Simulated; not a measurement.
# Dielectric response of BaO (110) films, part 5 of 5

How well do thin rocksalt BaO (110) films screen a perpendicular field?

Plane-wave DFT, PBE, built-in PAW (set soft_1); PAW set soft_1 (the session's first sound run).

So far. Step 26 (The bulk crystal): The gap is 2.04 eV. Step 27 (Band edges against the vacuum, levels PBE): The program warns that the averaged potential varies by 0.37 eV in the slab's middle, which these edges carry as an error.

## (28) The bulk with HSE06, k-mesh 6×6×6

This step: plane-wave DFT, HSE06, built-in PAW (set soft_1); PAW set soft_1.

System of this step: rocksalt BaO. It takes space group Fm-3m (No. 225, cubic). Conventional cell: a = 5.540 Å, b = 5.540 Å, c = 5.540 Å, α = 90.00°, β = 90.00°, γ = 90.00°. Nearest to Ba lie 6 O at 2.77 Å. Nearest to O lie 6 Ba at 2.77 Å. Farther neighbours and most contacts between anions are not listed.

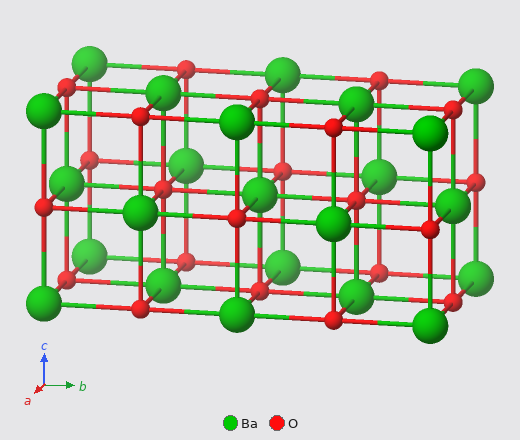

The cell of this step (barium green, oxygen red). 1×2×1 conventional cells are drawn. Some periodic images of atoms are drawn too.

A hybrid functional removes part of the gap error, and is affordable in the small bulk cell.

input.yaml

```yaml
crystal:
  lattice:
    - [0.0, 2.77, 2.77]
    - [2.77, 0.0, 2.77]
    - [2.77, 2.77, 0.0]
  atoms:
    - { symbol: Ba, position: [0.0, 0.0, 0.0] }
    - { symbol: O, position: [0.5, 0.5, 0.5] }
kpoints:
  mp_grid: { grid: [6, 6, 6] }
hamiltonian:
  xc: hse06
  pseudopotentials: { kind: paw, paw: { folder: soft_1 } }
scf:
  occupations: { method: fixed }
  convergence: { dr2_threshold: 1.0e-08 }
output:
  eigenvalues: true
checkpoint:
  write: bulk-hse.run
  compress: false
  write_wavefunctions: false
```

Launch:

```console
$ dft run input.yaml --threads 4 --pin off --max-ram 8192MiB --backend cpu --events-out ev --progress --plain --runs-dir out
```

Numbers of over 12 decimals in the logs are rounded to 6 here.

The log of the run:

```text
[...]
davidson cushion auto → on  (no smearing: the cushion is to keep the highest requested band from converging to the state above it; pin scf.eigensolver.cushion to override)
Crystal: 2 atoms, lattice volume = 42.508 Å³
Basis set: ecut = 420 eV, 869 PW (Γ)
Bands: 12, of which v1, the nominal top of the filled ones, is band 8 counted from 1 (7 counted from 0)
Symmetry: 48 space group operations
[...]
k-points: 16 of 216
[...]
SCF iter   1: F=—  HF=-6520.210579 eV  |F-HF|=—  |Δ(HF+E_count)|=         —  Δρ=9.58e-2  dr2=3.42e0  ethr=1.00e-1  ⟨swp⟩=6.7  Hψ=749  notcnv=0
[...]
SCF iter   6: F=-6519.706815 eV  HF=-6519.707106 eV  |F-HF|=2.91e-4  |Δ(HF+E_count)|=   5.53e-3  Δρ=7.63e-4  dr2=3.31e-4  ethr=1.71e-4  ⟨swp⟩=3.2  Hψ=497  notcnv=0  defer=4
SCF 1 stopped early in 6 iterations: F = -6519.706815 eV  dr2 = 3.31e-4
[...]
Exchange kernel: α = 0.2500, screened, ω = 0.2079 Å⁻¹, Wigner–Seitz truncation, v(0) = 1046.5297 eV·Å³, q-mesh 6×6×6, nearest image of the exchange supercell L = 23.50 Å, pair-density grid 18×18×18, without the augmentation charges, whose exchange is taken in its separable form by FFT convolution over the k-point mesh (sized by the pseudopotential files, 24×24×24 at the most), smooth part of the exact exchange by density-matrix convolution
Frozen-core exchange: fock
SCF iter   1: F=—  HF=-6524.279800 eV  |F-HF|=—  |Δ(HF+E_count)|=         —  Δρ=7.68e-3  dr2=4.83e-2  ethr=2.07e-5  ⟨swp⟩=7.4  Hψ=957  notcnv=0
[...]
SCF iter   7: F=-6524.271834 eV  HF=-6524.271834 eV  |F-HF|=3.62e-7  |Δ(HF+E_count)|=   2.11e-6  Δρ=2.89e-5  dr2=8.37e-7  ethr=5.52e-8  ⟨swp⟩=2.7  Hψ=462  notcnv=0
SCF 2 stopped early in 7 iterations: F = -6524.271834 eV  dr2 = 8.37e-7
hybrid outer 1: dexx = +6.513e-3 eV, tail = 1.04e-5 eV
[...]
Frozen-core exchange: fock
SCF iter   1: F=—  HF=-6524.271814 eV  |F-HF|=—  |Δ(HF+E_count)|=         —  Δρ=7.83e-5  dr2=1.94e-6  ethr=3.25e-7  ⟨swp⟩=4.3  Hψ=542  notcnv=0
[...]
SCF iter   5: F=-6524.271814 eV  HF=-6524.271814 eV  |F-HF|=2.68e-10  |Δ(HF+E_count)|=   2.24e-9  Δρ=7.80e-7  dr2=4.54e-10  ethr=2.99e-11  ⟨swp⟩=4.0  Hψ=599  notcnv=0  defer=5
SCF 3 converged in 5 iterations: F = -6524.271814 eV  dr2 = 4.54e-10
hybrid outer 2: dexx = +1.663e-7 eV, tail = 2.91e-9 eV, Δε = 2.40e-3 eV (about 4.48e-5 eV left of the loop's levels)
hybrid SCF converged: 2 outer / 12 inner (+6 warm-up), last move |dexx| = 1.66e-7 eV, tail = 2.91e-9 eV
[...]
Free energy (F): -6524.271814 eV
Frozen-core exchange: fock
[...]
Internal energy: -6524.271814 eV  (E = F + TS)
E sigma→0 (E₀):  -6524.271814 eV
Fermi energy:    7.641791 eV
[...]
--- Band table (eV; the first three rows and the last of 16) ---
  k-point 0: bands = [... 4 lower, -3.0982, 7.1473, 7.1473, 7.1473, 12.5706, 13.8104, 13.8104, 13.8104]
  k-point 1: bands = [... 4 lower, -3.1266, 6.6552, 6.8367, 6.8367, 13.4076, 13.7813, 14.3029, 14.3029]
  k-point 2: bands = [... 4 lower, -3.1819, 5.8959, 6.2947, 6.2947, 13.6301, 15.5446, 15.5446, 15.8900]
  k-point 15: bands = [... 4 lower, -3.3247, 6.4674, 7.3675, 7.5131, 12.2417, 15.1951, 15.8826, 18.7990]
```

It took 5.5 s on 4 threads of Arm Neoverse V2, shared host; peak memory 1.4 GiB.

This step gave:

```yaml
gap_on_the_k_mesh: 3.317 eV
```

The gap is 3.32 eV.

## (29) Band edges against the vacuum, levels HSE06

This step: plane-wave DFT, PBE, built-in PAW (set soft_1); band edges against the vacuum, bulk levels by HSE06; PAW set soft_1.

System of this step: BaO (110), 12 units. The cell holds 24 atoms: 12 Ba and 12 O. Its edges and angles: a = 3.917 Å, b = 5.540 Å, c = 39.546 Å, α = 90.0°, β = 90.0°, γ = 90.0°. It derives from BaO (rocksalt BaO). Vacuum lies along c.

The same line-up with the hybrid's levels.

align.yaml

```yaml
surface:
  bulk: { run: bulk.run, levels_from: { run: bulk-hse.run } }
  slab: { run: end12.run, axis: 3 }
  face: plus
  period: 1.95869
```

Launch:

```console
$ dft align-bands align.yaml -- --threads 4 --pin off
```

The log of the run:

```text
plus face
ionisation energy 3.654 eV
electron affinity 0.337 eV
  bulk: levels by hse06 on the potential of pbe; from 18.79 to 20.75 Å its average varies by 0.3664 eV and climbs by -0.0000; the bulk's density to 1.81 % (its layers are strained against the bulk's: take a thicker slab or side, or run the bulk at their strain)
  vacuum: slopes by 0.0000 eV/Å; line-up 7.0134 eV
  of the bulk's run: of the levels' run: its band edges are its mesh's, and a band can turn off it. A run with kpoints.band_path: { path: [VBM, CBM], npoints: 1 } finds the zone's; its band edges are of a coarser mesh than the slab's or the interface's, whose density can shift them: a run under levels_from is taken as it is
[...]
```

Elapsed: 0.07 s, on 4 threads.

This step gave:

```yaml
ionisation_energy: 3.654 eV
electron_affinity: 0.3370 eV
```

Check by hand: ionisation energy less affinity, 3.65 − (0.34) = 3.32 eV, is the bulk gap at this level.

The program warns that the averaged potential varies by 0.37 eV in the slab's middle, which these edges carry as an error.

## (30) The same run with other settings: accuracy = "medium"

This step: plane-wave DFT, PBE, built-in PAW (set soft_1).

System of this step: BaO (110), 5 units. The cell holds 10 atoms: 5 Ba and 5 O. Cell: a = 3.917 Å, b = 5.540 Å, c = 25.835 Å, α = 90.0°, β = 90.0°, γ = 90.0°. It derives from BaO (rocksalt BaO). Vacuum lies along c.

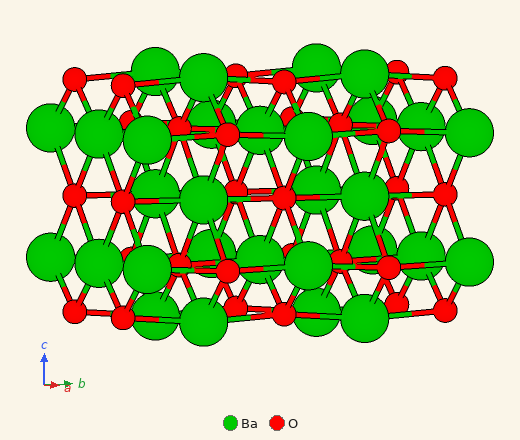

The cell of this step (barium green, oxygen red). 2×2×1 cells are drawn. Some periodic images of atoms are drawn too.

A run with a changed input: it repeats the earlier run at 0.05 V/Å, 5 units with accuracy to medium.

input.yaml

```yaml
crystal:
  lattice:
    - [3.91737157, 0.0, 0.0]
    - [0.0, 5.54, 0.0]
    - [0.0, 0.0, 25.8347431355]
  atoms:
    - { symbol: Ba, position: [0.5, 0.5, 0.3500074771] }
    - { symbol: O, position: [0.5, 0.0, 0.3574599321] }
    - { symbol: Ba, position: [0.0, 0.0, 0.4206300257] }
    - { symbol: O, position: [0.0, 0.5, 0.4161156345] }
    - { symbol: Ba, position: [0.5, 0.5, 0.4999999995] }
    - { symbol: O, position: [0.5, 0.0, 0.5000000002] }
    - { symbol: Ba, position: [0.0, 0.0, 0.5793699741] }
    - { symbol: O, position: [0.0, 0.5, 0.5838843654] }
    - { symbol: Ba, position: [0.5, 0.5, 0.649992523] }
    - { symbol: O, position: [0.5, 0.0, 0.6425400683] }
kpoints:
  mp_grid: { grid: [8, 6, 1] }
hamiltonian:
  xc: pbe
  pseudopotentials: { kind: paw, paw: { folder: soft_1 } }
scf:
  occupations: { method: fixed }
  convergence: { dr2_threshold: 1.0e-10 }
efield:
  axis: 3
  dipole_correction: true
  ramp_position: 0.97
  ramp_width: 0.06
  amplitude: 0.05
output:
  write_potential: true
  write_density: true
  volumetric_format: npy
accuracy: medium
```

Launch:

```console
$ dft run input.yaml --threads 4 --pin off --max-ram 8192MiB --backend cpu --events-out ev --progress --plain --runs-dir out
```

The log of the run:

```text
[...]
Crystal: 10 atoms, lattice volume = 560.672 Å³
Basis set: ecut = 420 eV, 10997 PW (Γ)
Bands: 50, of which v1, the nominal top of the filled ones, is band 40 counted from 1 (39 counted from 0)
Symmetry: 4 space group operations
k-points: 20 of 48
[...]
SCF iter   1: F=—  HF=-32613.553143 eV  |F-HF|=—  |Δ(HF+E_count)|=         —  Δρ=8.77e-2  dr2=6.26e1  ethr=3.10e-3  p=0.068 e·Å  D=2.19e-2 V/Å  ΔV_dip=-0.57 eV  dr2_dipole=6.76e-4  V_vac-E_F(+/−)=12.71/12.09 eV  ⟨swp⟩=7.4  Hψ=4437  notcnv=0  defer=153
[...]
SCF iter  16: F=-32596.409746 eV  HF=-32596.409746 eV  |F-HF|=1.09e-10  |Δ(HF+E_count)|=  1.93e-10  Δρ=1.31e-7  dr2=6.59e-11  ethr=1.00e-12  p=0.052 e·Å  D=1.68e-2 V/Å  ΔV_dip=-0.43 eV  dr2_dipole=6.33e-13  V_vac-E_F(+/−)=2.95/2.20 eV  ⟨swp⟩=19.9  Hψ=5023  notcnv=0
SCF 1 converged in 16 iterations: F = -32596.409746 eV  dr2 = 6.59e-11
[...]
SCF converged after 16 iterations
[...]
Free energy (F): -32596.409746 eV
[...]
Internal energy: -32596.409746 eV  (E = F + TS)
E sigma→0 (E₀):  -32596.409746 eV
Fermi energy:    1.816494 eV
Dipole field:    D = 0.016789 V/Å  (p = 0.052019 e·Å, saw-weighted, corrected)
Work function:   not extracted (applied field tilts the vacuum); planar V_es + V_field profile in the machine report
[...]
--- Band table (eV; the first three rows and the last of 20) ---
  k-point 0: bands = [... 36 lower, 1.3771, 1.4528, 1.5342, 1.7225, 3.1292, 3.3842, 3.5765, 4.3649, ... 6 higher]
  k-point 1: bands = [... 36 lower, 1.2425, 1.2947, 1.4073, 1.6977, 3.2500, 3.4978, 3.6334, 4.4926, ... 6 higher]
  k-point 2: bands = [... 36 lower, 0.8234, 1.2420, 1.3235, 1.6493, 3.5427, 3.7378, 3.7910, 4.7365, ... 6 higher]
  k-point 19: bands = [... 36 lower, 1.1676, 1.4187, 1.5940, 1.6917, 4.9035, 5.0524, 5.3810, 5.5925, ... 6 higher]
```

It took 25 s on 4 threads; peak memory 1.2 GiB.

Numbers from this step:

| Quantity | Value |
| --- | --- |
| gap on the k-mesh | 1.313 eV |
| dipole along the normal | 0.05202 e·Å |

```tsv
quantity	this run	earlier run	difference
dipole along the normal (e·Å)	0.05202	0.05202	0
gap on the k-mesh (eV)	1.313	1.313	0
```

Nothing in the table moves by 0.01 in its unit (for the dipole 0.5 % and 5e-5 e·Å).

## (31) Varying the input

Another changed input: it repeats the earlier run at 0.05 V/Å, 5 units with basis.ecutrho_ratio to 12 and scf.lower_state_search to light.

Changes to input.yaml since step 30:

```diff
@@ -24,2 +24,3 @@
   convergence: { dr2_threshold: 1.0e-10 }
+  lower_state_search: light
 efield:
@@ -34,2 +35,3 @@
   volumetric_format: npy
-accuracy: medium
+basis:
+  ecutrho_ratio: 12
```

The log of the run:

```text
[...]
Crystal: 10 atoms, lattice volume = 560.672 Å³
Basis set: ecut = 420 eV, 10997 PW (Γ)
Bands: 50, of which v1, the nominal top of the filled ones, is band 40 counted from 1 (39 counted from 0)
Symmetry: 4 space group operations
k-points: 20 of 48
[...]
SCF iter   1: F=—  HF=-32613.552818 eV  |F-HF|=—  |Δ(HF+E_count)|=         —  Δρ=8.77e-2  dr2=6.26e1  ethr=3.10e-3  p=0.068 e·Å  D=2.19e-2 V/Å  ΔV_dip=-0.57 eV  dr2_dipole=6.76e-4  V_vac-E_F(+/−)=12.71/12.09 eV  ⟨swp⟩=7.4  Hψ=4432  notcnv=0  defer=156
[...]
SCF iter  16: F=-32596.409858 eV  HF=-32596.409858 eV  |F-HF|=2.55e-11  |Δ(HF+E_count)|=  2.51e-10  Δρ=1.31e-7  dr2=5.40e-11  ethr=1.00e-12  p=0.052 e·Å  D=1.68e-2 V/Å  ΔV_dip=-0.43 eV  dr2_dipole=5.90e-13  V_vac-E_F(+/−)=2.95/2.20 eV  ⟨swp⟩=17.4  Hψ=5294  notcnv=0
SCF 1 converged in 16 iterations: F = -32596.409858 eV  dr2 = 5.40e-11
[...]
SCF converged after 16 iterations
[...]
Free energy (F): -32596.409858 eV
[...]
Internal energy: -32596.409858 eV  (E = F + TS)
E sigma→0 (E₀):  -32596.409858 eV
Fermi energy:    1.816499 eV
Dipole field:    D = 0.016788 V/Å  (p = 0.052016 e·Å, saw-weighted, corrected)
Work function:   not extracted (applied field tilts the vacuum); planar V_es + V_field profile in the machine report
[...]
--- Band table (eV; the first three rows and the last of 20) ---
  k-point 0: bands = [... 36 lower, 1.3771, 1.4527, 1.5342, 1.7225, 3.1288, 3.3836, 3.5764, 4.3688, ... 6 higher]
  k-point 1: bands = [... 36 lower, 1.2425, 1.2947, 1.4073, 1.6977, 3.2496, 3.4972, 3.6334, 4.4963, ... 6 higher]
  k-point 2: bands = [... 36 lower, 0.8234, 1.2420, 1.3235, 1.6493, 3.5422, 3.7376, 3.7904, 4.7368, ... 6 higher]
  k-point 19: bands = [... 36 lower, 1.1676, 1.4187, 1.5940, 1.6917, 4.9031, 5.0520, 5.3810, 5.5925, ... 6 higher]
```

The job ended after 26 s (4 threads; peak memory 1.8 GiB; 1.7 min of CPU time).

This step gave:

- gap on the k-mesh: 1.312 eV

```tsv
quantity	this run	earlier run	difference
dipole along the normal (e·Å)	0.05202	0.05202	-3.2e-6
gap on the k-mesh (eV)	1.312	1.313	-4.6e-4
```

Nothing in the table moves by 0.01 in its unit (for the dipole 0.5 % and 5e-5 e·Å).

## (32) Summary of results

| Property | Result |
| --- | --- |
| electronic ε from the thickness series | 3.95 |
| static ε from the thickness series | 13.7 |
| local electronic ε, middle of 12 units | 3.92 |
| ionisation energy, levels by PBE | 2.71 eV |
| electron affinity, levels by PBE | 0.662 eV |
| ionisation energy, levels by HSE06 | 3.65 eV |
| electron affinity, levels by HSE06 | 0.337 eV |

In words: The films give an electronic ε of 3.95 and a static ε of 13.7. The slope of the series and the field inside the thickest film give 3.95 and 3.92, in agreement. Ions raise ε from 3.95 to 13.7. The static value rests on two thicknesses alone. The field inside the thickest relaxed film gives 23.0 instead, so the static ε is not settled: the relaxed surfaces still change with thickness. HSE06 levels deepen the valence edge by 0.95 eV on the same PBE surface dipole. The alignment warns that the averaged potential still varies by 0.37 eV in the slab's middle, which the band edges carry as an error. The in-plane lattice constants are held at typed bulk values. Semilocal functionals tend to overestimate the electronic ε a little.

[Logs are printed without paths, hosts, clocks, repeated set-up lines and the standing remarks that a program may print on its own settings, such as how far it seeks lower states.]

[Hosts, paths, dates, database ids (printed as entryN), source tags and the programs' standing remarks are cut or masked in the printed files.]

[Maps of the electrostatic potential energy from the program leave out the sawtooth potential of an applied field or a dipole correction, so their vacuum need not be flat; planar profiles and work functions include it.]
